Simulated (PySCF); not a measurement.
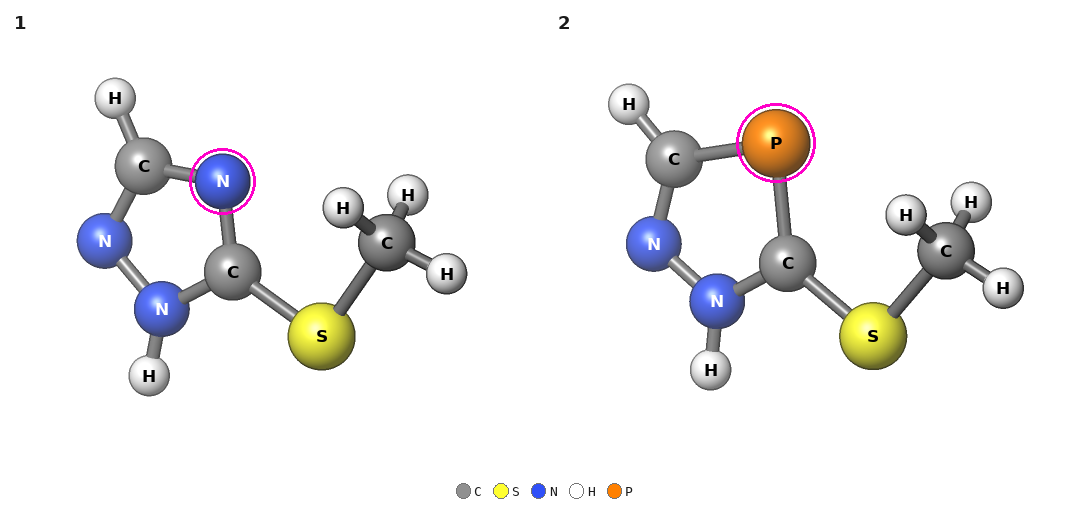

2 molecules with one skeleton, seen from the same side and at one scale; the atom that differs is circled. Charge 0, singlet. Computed geometries: GFN2-xTB optimisations, one conformation each. Properties computed with PySCF 2.14.0.

One atom differs, called X below: N in panel 1, P in panel 2. Their formulas are C3H5N3S (`CSc1ncn[nH]1`), C3H5N2PS (`CSc1[nH]ncp1`).

### In which is the HOMO energy (Kohn–Sham orbital) higher (PBE0/pcSseg-1)?

In panel 2 (X = P).

### In which is the angle C–X–C larger (GFN2-xTB)?

In panel 1 (X = N).

Give the values. With GFN2-xTB: mean length of X–C (Å), angle C–X–C (°). With PBE0/pcSseg-1: dipole moment (D), HOMO energy (Kohn–Sham orbital) (eV), HOMO–LUMO gap (eV), Hirshfeld charge of X (e), mean GIAO shielding of the 2 C atoms bonded to X (ppm).

```tsv
quantity	1 (N)	2 (P)	2 − 1
mean length of X–C (Å)	1.333	1.752	+0.419
angle C–X–C (°)	103.2	85.4	−17.8
dipole moment (D)	1.96	2.17	+0.21
HOMO energy (Kohn–Sham orbital) (eV)	−6.65	−6.36	+0.29
HOMO–LUMO gap (eV)	6.86	5.84	−1.02
Hirshfeld charge of X (e)	−0.21	0.00	+0.21
mean GIAO shielding of the 2 C atoms bonded to X (ppm)	29.7	11.9	−17.8
```

The geometry is semi-empirical. Around P such bond lengths and angles can be off by a tenth of an ångström or more and by several degrees, and values that hang on the shape move with them.

Run times: of two timed runs behind this (PBE0/pcSseg-1 NMR shielding; inputs of 12 atoms), the shorter took 10 s of wall time and the longer 44 s, on one thread of AMD EPYC 9R45 (where recorded). Some hosts were shared with other jobs.
